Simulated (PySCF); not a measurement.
**C₅H₉FOSi: a tour of settings**

Which settings matter for C₅H₉FOSi (`CO[Si@@H]1CC=C(F)C1`)?

Programs: PySCF 2.14.0, with density-fitted response routines of our own. Each step states its level of theory. These are calculated values for one molecule, in the gas phase or a continuum, unless marked as measured. Atoms count from 0, in the outputs and in this text.

1 further run of the same task is left out (it didn't finish).

### 1 Starting geometry

17 atoms, charge 0, multiplicity 1; geometry from: GFN2-xTB.

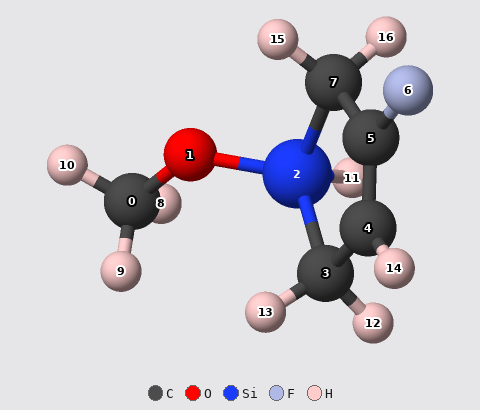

The starting geometry (carbon dark grey, oxygen red, silicon blue, fluorine light blue, hydrogen pink), atoms numbered.

### 2 NMR shieldings: PBE0/pcSseg-1

What the job is given:

```
{"job": {"kind": "nmr", "xc": "PBE0", "basis": "pcSseg-1"}, "charge": 0, "multiplicity": 1}
C      2.899544     0.007950     0.185012
O      1.621515     0.565124     0.295563
Si     0.221521    -0.167975     0.656459
C     -0.627000    -1.175142    -0.730820
C     -1.909953    -0.435740    -0.966739
C     -2.101963     0.677806    -0.283232
F     -3.232228     1.416279    -0.426592
C     -1.095071     1.194920     0.683156
H      3.166079    -0.527985     1.097784
H      2.948501    -0.686323    -0.656179
H      3.607045     0.821317     0.024311
H      0.316320    -0.950496     1.894817
H     -0.845721    -2.210733    -0.467512
H     -0.052157    -1.212335    -1.659350
H     -2.630967    -0.811725    -1.675620
H     -0.733624     2.171741     0.360722
H     -1.558839     1.335346     1.658310
```

Level: GIAO PBE0/pcSseg-1 NMR shielding, non-relativistic, gas phase.

The run is started by

```console
> OMP_NUM_THREADS=1 python probes_run.py task.json out
```

One launch serves the whole session: the jobs run in the order shown.

Log:

```text
coarse grid: 14808 points
cycle   1  E = -659.7567858337  dE =  1.122e+00  |g| = 8.015e-01  |ddm| = 3.727e+00
cycle   2  E = -659.6266633375  dE =  1.301e-01  |g| = 1.168e+00  |ddm| = 1.589e+00
cycle   3  E = -659.8739698115  dE = -2.473e-01  |g| = 1.303e-01  |ddm| = 1.078e+00
cycle   4  E = -659.8771545659  dE = -3.185e-03  |g| = 4.316e-02  |ddm| = 1.374e-01
cycle   5  E = -659.8775384683  dE = -3.839e-04  |g| = 6.637e-03  |ddm| = 3.716e-02
cycle   6  E = -659.8775447794  dE = -6.311e-06  |g| = 3.241e-03  |ddm| = 6.937e-03
cycle   7  E = -659.8775468272  dE = -2.048e-06  |g| = 5.235e-04  |ddm| = 2.838e-03
final grid: 139128 points
cycle   8  E = -659.9422000207  dE = -3.014e-05  |g| = 1.161e-02  |ddm| = 2.506e-02
cycle   9  E = -659.9421714864  dE =  2.853e-05  |g| = 1.715e-02  |ddm| = 1.971e-02
cycle  10  E = -659.9422270000  dE = -5.551e-05  |g| = 1.546e-03  |ddm| = 1.239e-02
cycle  11  E = -659.9422274898  dE = -4.898e-07  |g| = 2.216e-04  |ddm| = 1.455e-03
cycle  12  E = -659.9422274969  dE = -7.157e-09  |g| = 1.256e-04  |ddm| = 2.577e-04
cycle  13  E = -659.9422275004  dE = -3.507e-09  |g| = 3.181e-05  |ddm| = 1.124e-04
cycle  14  E = -659.9422275007  dE = -2.292e-10  |g| = 7.750e-06  |ddm| = 3.030e-05
converged SCF energy = -659.9422275007

GIAO shielding tensors (ppm)
atom      isotropic    diamagn.    paramagn.     s11        s22        s33       span
  0 C      133.203     241.203    -107.999    106.321    107.957    185.332     79.011
  1 O      321.368     398.485     -77.118    264.849    346.466    352.788     87.939
  2 Si     340.627     881.509    -540.882    292.529    333.942    395.409    102.880
  3 C      169.808     256.730     -86.922    160.897    165.388    183.139     22.242
  4 C       77.394     258.436    -181.043    -15.855    104.325    143.711    159.566
  5 C       14.859     254.495    -239.635    -82.630     49.494     77.714    160.344
  6 F      268.938     473.630    -204.692    154.782    291.799    360.233    205.451
  7 C      167.465     258.238     -90.773    152.022    165.151    185.222     33.199
  8 H       28.003      27.542       0.461     23.969     25.595     34.446     10.477
  9 H       27.914      28.748      -0.834     23.299     26.145     34.297     10.998
 10 H       27.644      27.073       0.570     23.216     25.354     34.360     11.144
 11 H       26.334      30.204      -3.870     23.201     24.591     31.211      8.011
 12 H       30.245      31.637      -1.391     25.819     28.001     36.916     11.098
 13 H       30.036      32.742      -2.706     26.020     27.899     36.188     10.168
 14 H       26.394      30.142      -3.748     23.457     26.632     29.094      5.636
 15 H       29.879      31.677      -1.799     26.057     27.958     35.622      9.565
 16 H       30.008      30.292      -0.284     25.937     27.991     36.096     10.159
```

It took 99 s on 1 thread, shared host.

The references, computed at this level on geometries of the same kind, shield at (ppm): ¹H TMS 31.72, ¹³C TMS 186.9, ²⁹Si TMS 349.2, ¹⁹F CFCl3 170.9, ¹⁷O H2O 336.1. Their shielding less the atom's gives the shift. The references are single molecules in the gas phase, so shifts against H2O, NH3, PH3, H3PO4 or CFCl3 are not on the usual liquid scales and can be off by tens of ppm. Atoms listed in one row are averaged.

| atoms | environment | σ (ppm) | δ (ppm) | δ scaled to CDCl3 |
| --- | --- | --- | --- | --- |
| C5 | fully substituted alkene carbon | 14.9 | 172.1 | 166.0 |
| C4 | alkene CH | 77.4 | 109.5 | 105.0 |
| C0 | methyl carbon bonded to O | 133.2 | 53.7 | 50.5 |
| C7 | allylic sp3 CH2 bonded to Si | 167.5 | 19.5 | 17.1 |
| C3 | allylic sp3 CH2 bonded to Si | 169.8 | 17.1 | 14.8 |
| H11 | hydrogen on a silicon bonded to 2 C, O, in a 5-membered ring | 26.33 | 5.38 | – |
| H14 | hydrogen on an alkene CH | 26.39 | 5.32 | 5.12 |
| H8, H9, H10 | hydrogen on a methyl carbon bonded to O | 27.85 | 3.86 | 3.75 |
| H15 | hydrogen on an allylic sp3 CH2 bonded to Si | 29.88 | 1.84 | 1.84 |
| H16 | hydrogen on an allylic sp3 CH2 bonded to Si | 30.01 | 1.71 | 1.72 |
| H13 | hydrogen on an allylic sp3 CH2 bonded to Si | 30.04 | 1.68 | 1.69 |
| H12 | hydrogen on an allylic sp3 CH2 bonded to Si | 30.25 | 1.47 | 1.49 |
| O1 | oxygen bonded to C, Si | 321.4 | 14.7 | – |
| Si2 | silicon bonded to 2 C, O, H, in a 5-membered ring | 340.6 | 8.5 | – |
| F6 | vinylic fluorine | 268.9 | -98.0 | – |

The scaled column applies a straight-line fit of computed shieldings to shifts measured in CDCl3, and one for carbons that bear F (root-mean-square error 0.16 ppm for H, 1.9 ppm for C).

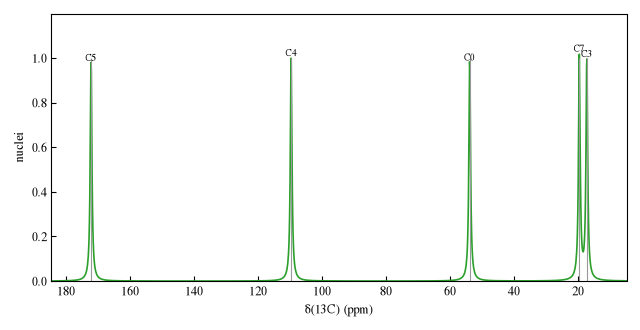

¹³C lines at the computed shifts, without couplings. Lines are broadened to a width of 0.62 ppm (Lorentzian).

Charges from the same density, by scheme (e):

| atoms | Mulliken | IAO | Hirshfeld | ESP fit |
| --- | --- | --- | --- | --- |
| C0 | -0.01 | -0.20 | -0.03 | -0.15 |
| O1 | -0.63 | -0.63 | -0.22 | -0.35 |
| Si2 | 1.05 | 1.15 | 0.44 | 0.53 |
| C3 | -0.52 | -0.57 | -0.17 | -0.18 |
| C4 | -0.21 | -0.21 | -0.08 | -0.36 |
| C5 | 0.21 | 0.28 | 0.08 | 0.32 |
| F6 | -0.29 | -0.28 | -0.10 | -0.22 |
| C7 | -0.53 | -0.59 | -0.18 | -0.38 |

Hirshfeld charges:

C0 -0.03; O1 -0.22; Si2 0.44; C3 -0.17; C4 -0.08; C5 0.08; F6 -0.10; C7 -0.18; H8 0.04; H9 0.04; H10 0.05; H11 -0.08; H12 0.04; H13 0.04; H14 0.05; H15 0.05; H16 0.04

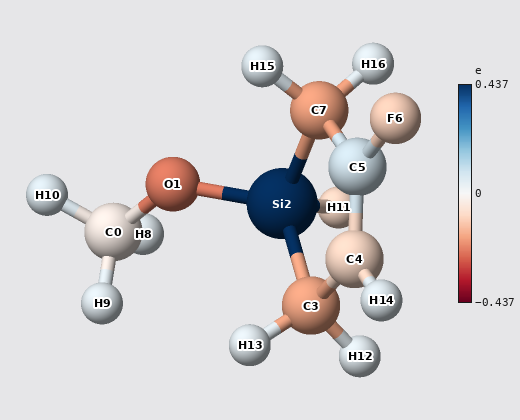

Hirshfeld charges, as colours on the atoms.

Mayer bond orders: C0–O1 0.89, O1–Si2 1.02, Si2–C3 0.86, C3–C4 1.03, C4–C5 1.85, C5–F6 0.93, C5–C7 1.07, C7–Si2 0.87.

Ring of atoms Si2, C3, C4, C5, C7: NICS(0) -3.7, NICS(1) -2.6, NICS(1)zz 0.0 ppm (means of both faces).

### 3 Ultraviolet spectrum: PBE0/def2-SVPD

The job, as its differences from that of step 2:

```diff
@@ -1,2 +1,2 @@
-{"job": {"kind": "nmr", "xc": "PBE0", "basis": "pcSseg-1"}, "charge": 0, "multiplicity": 1}
+{"job": {"kind": "uv", "xc": "PBE0", "basis": "def2-SVPD", "nstates": 6, "ntriplets": 2}, "charge": 0, "multiplicity": 1}
 C      2.899544     0.007950     0.185012
```

Level: TDDFT PBE0/def2-SVPD, vertical, gas phase, core orbitals frozen in the response.

Log:

```text
coarse grid: 14808 points
cycle   1  E = -659.4431582187  dE =  1.059e+00  |g| = 7.534e-01  |ddm| = 6.288e+00
cycle   2  E = -659.3112376069  dE =  1.319e-01  |g| = 1.121e+00  |ddm| = 1.970e+00
cycle   3  E = -659.5536109533  dE = -2.424e-01  |g| = 1.257e-01  |ddm| = 1.175e+00
cycle   4  E = -659.5566783914  dE = -3.067e-03  |g| = 4.363e-02  |ddm| = 2.193e-01
cycle   5  E = -659.5570983049  dE = -4.199e-04  |g| = 6.858e-03  |ddm| = 7.971e-02
cycle   6  E = -659.5571054849  dE = -7.180e-06  |g| = 3.356e-03  |ddm| = 1.422e-02
cycle   7  E = -659.5571078001  dE = -2.315e-06  |g| = 4.720e-04  |ddm| = 6.048e-03
final grid: 139128 points
cycle   8  E = -659.6517923746  dE = -2.751e-05  |g| = 1.095e-02  |ddm| = 1.210e-01
cycle   9  E = -659.6517654666  dE =  2.691e-05  |g| = 1.617e-02  |ddm| = 3.732e-02
cycle  10  E = -659.6518177428  dE = -5.228e-05  |g| = 1.482e-03  |ddm| = 2.089e-02
cycle  11  E = -659.6518182229  dE = -4.801e-07  |g| = 1.842e-04  |ddm| = 1.844e-03
cycle  12  E = -659.6518182281  dE = -5.131e-09  |g| = 1.109e-04  |ddm| = 6.265e-04
cycle  13  E = -659.6518182308  dE = -2.738e-09  |g| = 2.924e-05  |ddm| = 1.870e-04
cycle  14  E = -659.6518182310  dE = -2.096e-10  |g| = 7.844e-06  |ddm| = 6.922e-05
converged SCF energy = -659.6518182310

Static polarisability (au): isotropic 84.603, principal 68.968 87.716 97.124

Singlet excitations
state   eV       nm        f      main configurations
  1   6.3126    196.4   0.00262   H->L 0.77, H->L+2 0.17
  2   6.5741    188.6   0.00143   H->L+2 0.71, H->L 0.18
  3   6.8034    182.2   0.05146   H->L+1 0.62, H->L+3 0.28
  4   7.0740    175.3   0.00495   H-1->L 0.90
  5   7.2283    171.5   0.09129   H->L+3 0.58, H->L+1 0.16, H-1->L+1 0.09
  6   7.3432    168.8   0.02568   H-1->L+1 0.81

Triplet excitations (Tamm-Dancoff, eV): 4.4435 6.2024
```

Run time: 2.3 min. Hardware: 1 thread, shared host.

Frontier orbitals and where they lie:

| orbital | eV | atoms |
| --- | --- | --- |
| HOMO−3 | -9.48 | O1 34 %, C0 15 %, C7 11 % |
| HOMO−2 | -8.63 | O1 33 %, C7 16 %, Si2 16 % |
| HOMO−1 | -8.03 | O1 31 %, C3 22 %, Si2 14 % |
| HOMO | -6.95 | C4 33 %, C5 28 %, F6 11 % |
| LUMO | 0.38 | Si2 24 %, C0 20 %, O1 9 % |
| LUMO+1 | 0.62 | C4 24 %, C5 24 %, Si2 9 % |
| LUMO+2 | 0.79 | Si2 19 %, C4 13 %, C3 10 % |

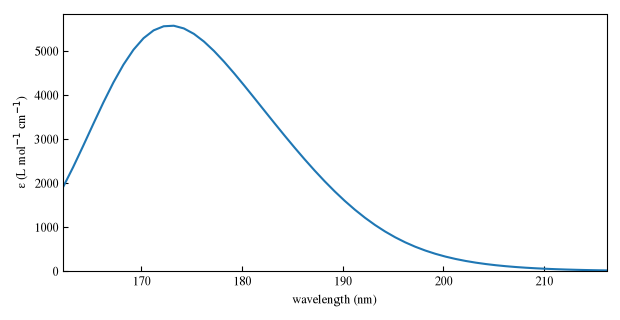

Absorption spectrum: each of the 6 states is a Gaussian band of 0.4 eV half-width at 1/e. Beyond the last state computed it falls off for lack of states.

Ground-state properties from the same run:

| property | computed |
| --- | --- |
| dipole moment (D) | 2.91 |
| polarisability (Å³) | 12.54 |
| HOMO–LUMO gap (eV) | 7.33 |
| −ε(HOMO) (eV) | 6.95 |

(Part 1 of 3 ends here.)
